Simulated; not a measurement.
# Single-point calculation, with input and output: TlBr

The run: single-point calculation of TlBr (2 atoms in the cell). Method and program: DFT, PBE, plane waves, PAW, no spin polarisation.

The structure was built on a prototype by a generator; it need not be a known phase. Figures and captions count atoms from 1; the log counts them from 0 in places.

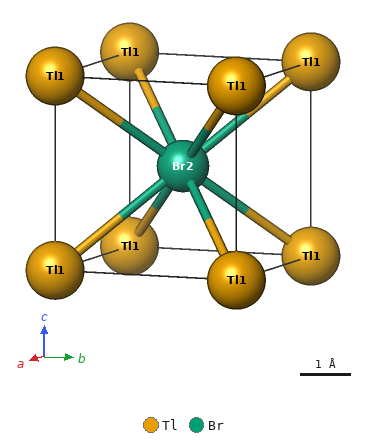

Figure 1. The structure (ball-and-stick view of the cell of the calculation, seen slightly off an axis; atoms are numbered from 1 in the order of the input). Near neighbours in the crystal (not all of them lie inside the picture): Tl has 8 Br at 3.44 Å; Br has 8 Tl at 3.44 Å.

The input
```yaml
crystal:
  lattice:
    - [3.970000571, 0.0, 0.0]
    - [0.0, 3.970000571, 0.0]
    - [0.0, 0.0, 3.970000571]
  atoms:
    - { symbol: Tl, position: [0.0, 0.0, 0.0] }
    - { symbol: Br, position: [0.5, 0.5, 0.5] }
basis:
  ecutwfc: "700 eV"
  ecutrho_ratio: 4
kpoints:
  mp_grid: { grid: [8, 8, 8] }
hamiltonian:
  xc: pbe
scf:
  occupations: { method: cold, width: 0.025 }
  mixing: { preconditioner: kerker_dos }
output:
  forces: true
  stress: true
```

Launch command:
```bash
dft run input.yaml --threads 4 --pin off --max-ram 9216MiB --backend cpu --events-out ev --progress --plain --runs-dir out
```

The program's output
```
Engine: dft, x86_64-unknown-linux-gnu
Pseudopotentials: kind: paw
Pseudopotential: Tl, paw, valence charge 13, recommended cutoff 420 eV (normal), Tl.paw
Pseudopotential: Br, paw, valence charge 7, recommended cutoff 420 eV (normal), Br.paw
Functional definition: PBE
  parameter kappa = 0.804
  parameter beta = 0.06672455060314922
  exchange = pbe_x(kappa = kappa, mu = beta*pi^2/3)
  correlation = pbe_c(beta = beta)
Crystal: 2 atoms, lattice volume = 62.571 Å³
Basis set: ecut = 700 eV, 2601 PW (Γ), exchange–correlation on 72×72×72 points (8 copies of the dense FFT grid, shifted against one another)
Bands: 14, of which v1, the nominal top of the filled ones, is band 10 counted from 1 (9 counted from 0)
Symmetry: 48 space group operations
Space group: Pm-3m (ITA 221), of the structure as read, at distance tolerance 4.0e-5 Å
k-points: 35 of 512
Non-local potential: Tl, projectors of the file, l = 0: 2, l = 1: 2, l = 2: 2, l = 3: 1
Non-local potential: Br, projectors of the file, l = 0: 2, l = 1: 2, l = 2: 2
PAW form: soft (Blöchl's): semilocal exchange-correlation on the pseudo side does not see the compensation charge
PAW one-centre angular grid: Tl, 590 points (default); XC on 64 Gauss nodes
PAW one-centre angular grid: Br, 110 points (default); XC on 64 Gauss nodes
Initial density: superposition of atomic densities (neutral atoms: chi_scale 0, normalization atom), corrected by the library's trained network
Initial wavefunctions: pseudopotential atomic-orbital guess
Functional: x = pbe(κ = 0.804, μ = 0.2195149727645171), c = pbe(β = 0.06672455060314922)
SCF iter   1: F=—  HF=-14228.992573 eV  |F-HF|=—  |Δ(HF+E_count)|=         —  Δρ=4.02e-4  dr2=1.28e-4  ethr=1.77e-3  ⟨swp⟩=6.6  Hψ=2961  notcnv=0
SCF iter   2: F=—  HF=-14228.992068 eV  |F-HF|=—  |Δ(HF+E_count)|=   5.05e-4  S|Δr|=    0.00e0  Δρ=2.13e-4  dr2=2.12e-5  ethr=6.38e-7  ⟨swp⟩=3.1  Hψ=1471  notcnv=0
SCF iter   3: F=—  HF=-14228.992093 eV  |F-HF|=—  |Δ(HF+E_count)|=   2.49e-5  S|Δr|=    0.00e0  Δρ=1.10e-4  dr2=2.86e-6  ethr=1.06e-7  ⟨swp⟩=2.1  Hψ=797  notcnv=0
SCF iter   4: F=—  HF=-14228.992102 eV  |F-HF|=—  |Δ(HF+E_count)|=   9.56e-6  S|Δr|=    0.00e0  Δρ=3.26e-5  dr2=2.74e-7  ethr=1.43e-8  ⟨swp⟩=2.1  Hψ=738  notcnv=0
SCF iter   5: F=-14228.992103 eV  HF=-14228.992103 eV  |F-HF|=1.48e-9  |Δ(HF+E_count)|=   1.08e-6  S|Δr|=    0.00e0  Δρ=1.63e-6  dr2=2.16e-9  ethr=5.00e-10  ⟨swp⟩=5.0  Hψ=1864  notcnv=0
SCF 1 converged in 5 iterations: F = -14228.992103 eV  dr2 = 2.16e-9
  greatest PAW one-centre occupation: 0.967 electrons in one spin orbital (limit 2), on the Tl atom at site 0 (counted from 0), in its partial waves of l = 2
```

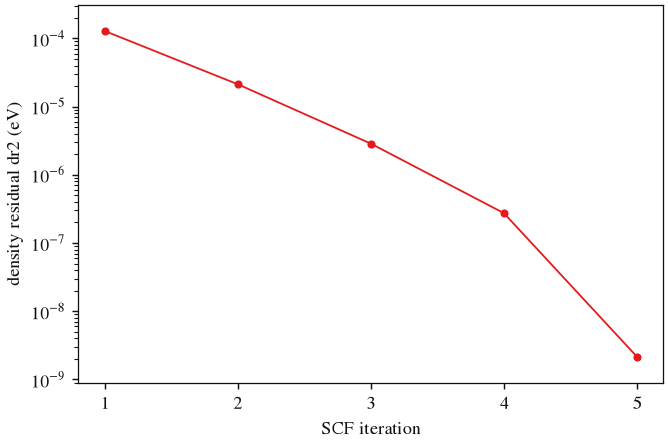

Figure 2. Convergence of the self-consistent field: density residual dr2 against the SCF iteration. The residual falls at every step.

```
SCF converged after 5 iterations
Stability not checked: this state was not tested for a lower state beside it, because cold or Methfessel-Paxton smearing, or corrected tetrahedra, fill the levels in a way that the test cannot read (fill_not_monotonic; see scf.lower_state_search)
Free energy (F): -14228.992103 eV
Harris-Foulkes:  -14228.992103 eV  (|F-HF|=1.48e-9)
Internal energy: -14228.992103 eV  (E = F + TS)
E sigma→0 (E₀):  -14228.992103 eV
Fermi energy:    6.194066 eV
Step filling:    the computed levels leave a gap of 1.8348 eV = 73.4 smearing widths at the electron count; against every level under it full and every level over it empty, smearing changes F+E_penalty+E_count by +0.00e0 meV and its σ→0 estimate by +0.00e0 meV
--- Per-component energies (eV) ---
  E_band       = -39.975383
  E_kinetic    = 464.854474
  E_local      = -1216.281670  (includes V_loc(G=0)·N_el)
  E_nonlocal   = 388.123657
  E_hartree    = 424.945559
  E_xc         = -495.667715
  E_vxc        = -245.864309  (∫ρ·V_xc dr)
  E_paw        = -12408.532480  (= ΣΔE_a)
  E_vpaw       = -280.698818  (= ΣTr[D̂ρ^β])
  E_aug_tail   = 0.000004  (compensation charges beyond the density's cutoff)
  E_ewald      = -1386.433933
  E_smearing   = -0.000000  (= −TS)
  E_closure    = 0.000000  (closes the sum)
  Σ components = -14228.992103   (vs F -14228.992103, Δ=0.00e0)
--- Forces (eV/Å), atoms counted from 1 ---
  atom   1  Tl    -0.00000000     0.00000000    -0.00000000
  atom   2  Br     0.00000000    -0.00000000    -0.00000000
  max |Σ_I F_I| component: 5.92e-31 eV/Å
--- Stress (GPa, compression-positive) ---
        1.426252       0.000000       0.000000
        0.000000       1.426252       0.000000
        0.000000       0.000000       1.426252
  P = ⅓ Tr σ = 1.4263 GPa (14.263 kbar)
```

Results in brief

| quantity | value |
| --- | --- |
| outcome | converged |
| space group (tolerance 0.01 Å) | Pm-3m (221) |
| electrons treated | 20 |
| free energy | −14228.9921 eV |
| Fermi energy | 6.194 eV |
| pressure | 1.43 GPa |
| largest force (length of the vector) | under 0.001 eV/Å |
| hardware | 4 threads of Intel Xeon @ 2.50GHz (Skylake/Cascade Lake), 16 GiB of memory available, shared host |
| wall time | 1.1 s (CPU time 3.5 s) |
| peak memory | 0.48 GiB |

Notes

Settings chosen away from the usual ones: scf.occupations.method = "cold", scf.occupations.width = 0.025, basis.ecutwfc = "700 eV", scf.mixing.preconditioner = "kerker_dos". Spin–orbit coupling is left out, which matters for Tl.
